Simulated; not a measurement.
**AlBFH5O: density, localisation and related maps**

```yaml
atoms:
  - { symbol: B, position_ang: [0.1777, -0.3062, 0.1828] }
  - { symbol: H, position_ang: [-0.3805, 0.5867, 0.7581] }
  - { symbol: H, position_ang: [1.2577, -0.1365, -0.3035] }
  - { symbol: F, position_ang: [-0.7615, -0.8073, -0.9900] }
  - { symbol: O, position_ang: [0.1300, -1.6128, 0.9740] }
  - { symbol: Al, position_ang: [-0.8285, -2.5312, -0.3855] }
  - { symbol: H, position_ang: [0.0874, -3.4613, -1.2765] }
  - { symbol: H, position_ang: [-2.2631, -2.9034, 0.1846] }
  - { symbol: H, position_ang: [-0.3704, -1.4987, 1.7937] }
```

Level of theory: RKS PBE0-D4/6-31G*.

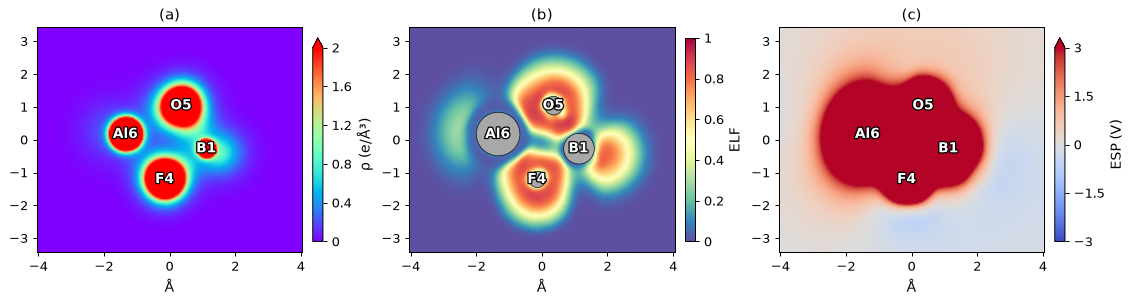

Figure 1. (a) total electron density; (b) ELF; (c) electrostatic potential on the plane of atoms F4, Al6 and O5. Grey discs cover the atomic cores in the ELF map.

> What do the fields say about this system?

- The section cuts through B, F, O and Al sites.
- B–O (1.53 Å): ρ at the midpoint is about 1.4 e/Å³; the ELF peaks at about 0.90 between the atoms: a polar covalent bond.
- B–F (1.58 Å): ρ is about 1 e/Å³ halfway; the ELF peaks at about 0.85 between the atoms (a polar covalent bond).
- Al–F (1.83 Å): the density is about 0.53 e/Å³ at the midpoint; the ELF peaks at about 0.85 in the valence shell of F, 0.6 Å from its nucleus, and is about 0.25 at the midpoint.
- Al–O (1.90 Å): ρ at the midpoint is about 0.55 e/Å³; the ELF peaks at about 0.90 in the valence shell of O, 0.6 Å from its nucleus, and is about 0.50 at the midpoint.
- The ELF also peaks beside F4, away from the bonds: lone-pair regions.
- In this plane, outside the dense part of the molecule, the potential is most negative (−0.6 V) near F4.

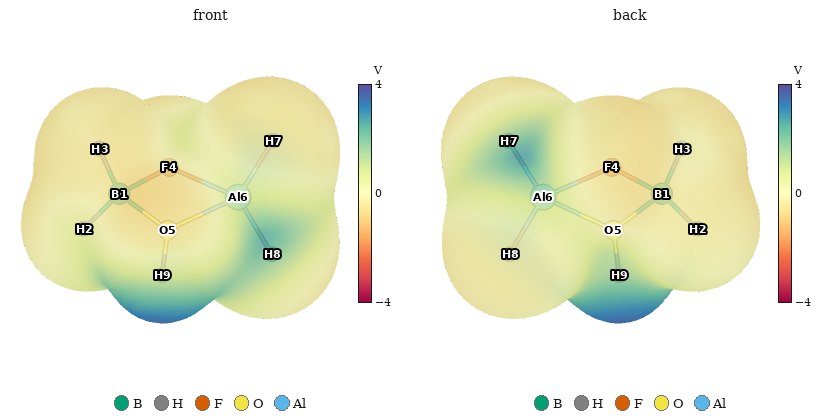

Figure 2. The electrostatic potential painted on the density surface at 0.002 e/bohr³, seen from the front and from behind; the colour scale runs from red (negative) to blue (positive).

> Where is the surface potential most negative and most positive?

The most negative region (about −0.7 V) lies over O5, the most positive (about +3.5 V) over H9.

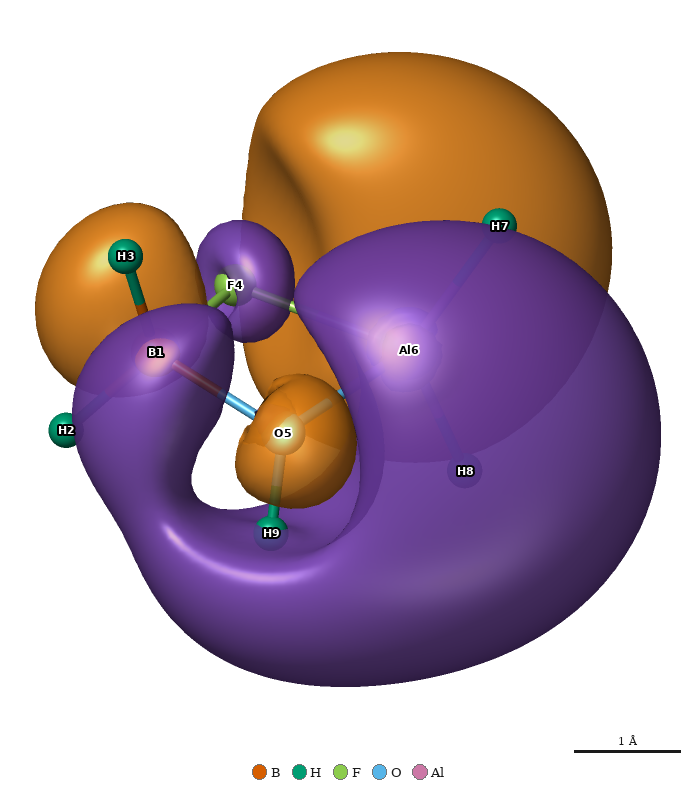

Figure 3. The LUMO at ±0.06 Å⁻³ᐟ² (orange and purple are the two phases), seen at a tilt.

> Describe this orbital and give its energy.

Its weight (Hirshfeld) is mainly on Al6 (about 65 %), O5 (about 10 %), H9 (about 5 %) and B1 (about 5 %). Its energy is −0.37 eV.

Time and hardware: the PBE0-D4/6-31G* relaxation behind this (9 atoms in its input) needed 61 s on one thread of Intel Xeon Platinum 8259CL (Skylake/Cascade Lake), with a peak memory of 0.18 GiB. Launch command: `dft run input.yaml --threads 1 --pin off --max-ram 2048MiB --backend cpu --events-out ev --progress --plain --runs-dir out`. The host was shared, and the program was a development build.
